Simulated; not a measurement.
C₂H₃S₂: several calculations on one system

## 1. Relaxation

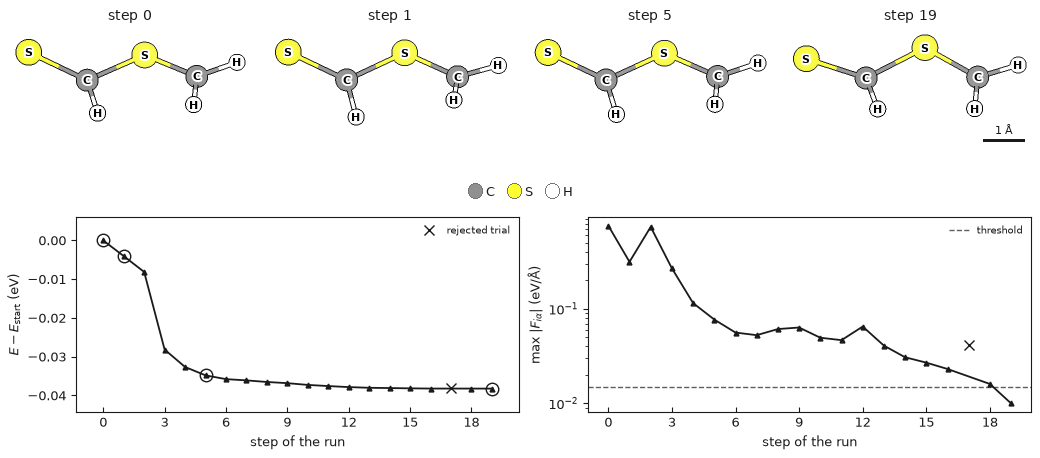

Frames of a relaxation of C2H3S2 (charge +1), marked on the history of the run. The picture is a ball-and-stick view, seen from a free direction.

The run was meant to prepare an end point of a later path (torsion) calculation, from a guessed geometry; whether the relaxed structure still is that end point isn't judged here.

These are results of an electronic-structure code, RKS r2SCANh-D4/def2-SVP, not measurements. Settings: no spin polarisation; force threshold 0.015 eV/Å; at most 40 steps.

**Describe the path.**

Over 18 accepted moves (19 points after the start) the energy falls by 0.038 eV. Largest force component: 0.76 eV/Å at the start, 0.01 eV/Å at the end. The line search rejected the trial step at point 17 of the run, counted from 0. The atom that moves furthest after the best rigid fit is an S atom (0.26 Å). Largest moves by element: S 0.26 Å, H 0.16 Å, C 0.08 Å. Among the contacts that change: C–H 1.081 → 1.097 Å, C–S 1.597 → 1.589 Å, C–S 1.818 → 1.825 Å. Among the angles between lasting bonds that change: C–S–C 102.8° → 105.4°. Among other motions, groups turn about C–S by about 20°. From step 0 to 1: an H atom moves most (0.15 Å), energy −0.004 eV. From step 1 to 5: an H atom moves most (0.13 Å), energy −0.031 eV. From step 5 to 19: an S atom moves most (0.21 Å), energy −0.003 eV.

## 2. Relaxation

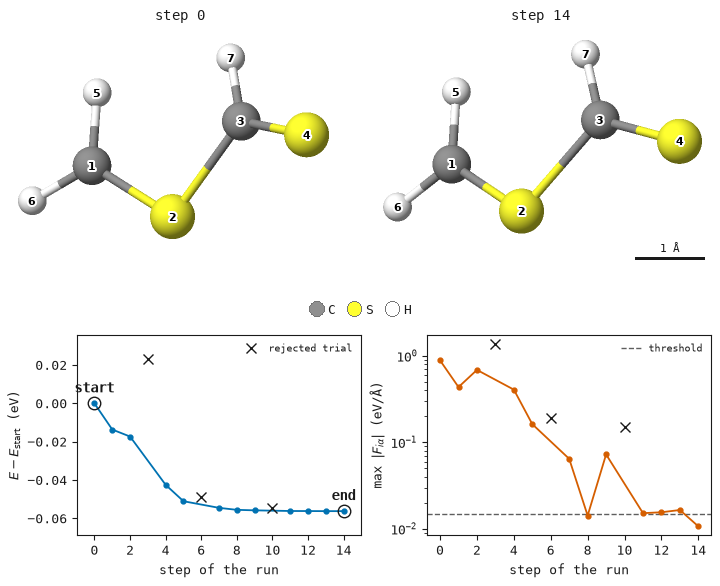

First and last geometry of a relaxation of C2H3S2 (charge +1), with the history of the run. Style: ball-and-stick. Shown from a free direction.

The run was meant to prepare an end point of a later path (torsion) calculation, from a guessed geometry; whether the relaxed structure still is that end point isn't judged here.

These are results of an electronic-structure code, RKS r2SCANh-D4/def2-SVP, not measurements. Set-up: no spin polarisation; force threshold 0.015 eV/Å; at most 40 steps.

> Did the run converge, and what did it change?

It converged. The largest move after the best rigid fit is that of S2, 0.26 Å. By element the largest moves are S 0.26 Å, H 0.15 Å, C 0.08 Å. Some distances before and after: C1–H5 1.081 → 1.098 Å, C3–S4 1.597 → 1.589 Å, S2–C3 1.818 → 1.825 Å. Bond angles that change, for instance: S2–C1–H6 123.6° → 118.0°, S2–C1–H5 119.0° → 123.0°, C1–S2–C3 102.8° → 105.4°. Among other motions, groups turn about S2–C3 by about 20°. Over 11 accepted moves (14 points after the start) the energy falls by 0.056 eV. The largest force component goes from 0.89 to 0.011 eV/Å. The line search rejected the trial steps at points 3, 6, 10 of the run, counted from 0. The forces were under the threshold at step 8 (counted from 0), but the run went on from there. The run took 27 s on 2 threads of Intel(R) Xeon(R) CPU @ 2.60GHz (Ice Lake), with other jobs on the host, peak memory 0.19 GiB.

## 3. Path

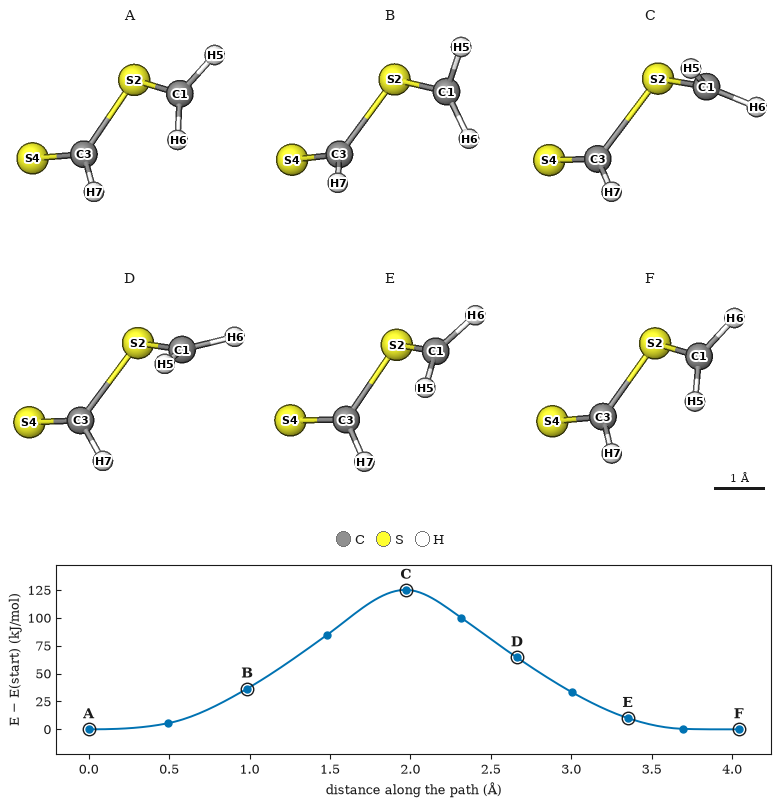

A search for the minimum-energy path of C₂H₃S₂ (charge +1) by the nudged elastic band. Images are numbered from 0 (start) to 10 (end). Frames A to F are images 0, 2, 4, 6, 8, 10. A ball-and-stick model, seen from a free direction.

All numbers below come from RKS r2SCANh-D4/def2-SVP. Settings: 9 movable images; climbing image; force threshold 0.05 eV/Å; iteration limit 60; starting path through a guess of the saddle point.

What happens along the path, and what is the barrier?

Answer. The two ends have the same energy, and the highest point, image 4, lies 125.2 kJ/mol above the start. The motion is a rotation about the C1–S2 bond by about 180°. No bond forms or breaks between the ends. Bond angles that change up to the highest image, for instance: S2–C3–H7 112.7° → 102.0°, S4–C3–H7 127.8° → 137.3°. The band converged in 34 iterations. The largest component of the band force went from 50 to 0.036 eV/Å. The climbing image converged on the top of the path. Its vibrational analysis gives one imaginary mode (873i cm⁻¹), as a transition state must have.
